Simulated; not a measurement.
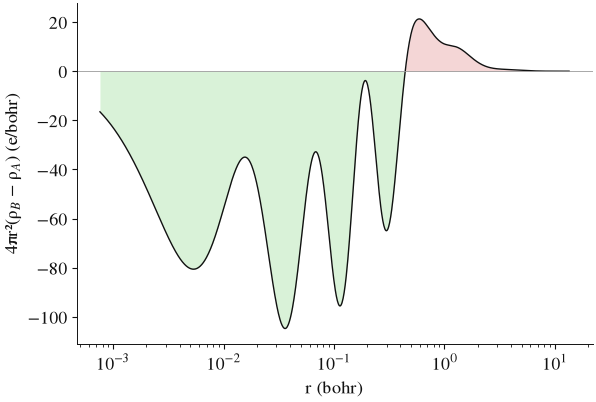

Two nuclei with the same 66 electrons, [Xe] 4f10 6s2, were computed: Cm³⁰⁺; Dy. All numbers are computed, not measured: scalar-relativistic Kohn-Sham, SCAN, spin-unpolarised, spherical densities, finite nucleus (the in-house radial solver).

The plot shows the radial density of run B less that of run A; on the logarithmic r axis, areas aren't charges.

Question: Which run is A and which is B? Where does the charge move?

Answer: A is Cm³⁰⁺; B is Dy. B holds 20 electrons more than A where the difference is positive (most at r = 0.59 bohr) and 20 electrons fewer where it is negative (most at r = 0.036 bohr), with no net change. The larger nuclear charge draws every shell in.

Run times: of two timed runs behind this, the shorter took 0.46 s of wall time and the longer 1.6 s, on one thread (processor not recorded).
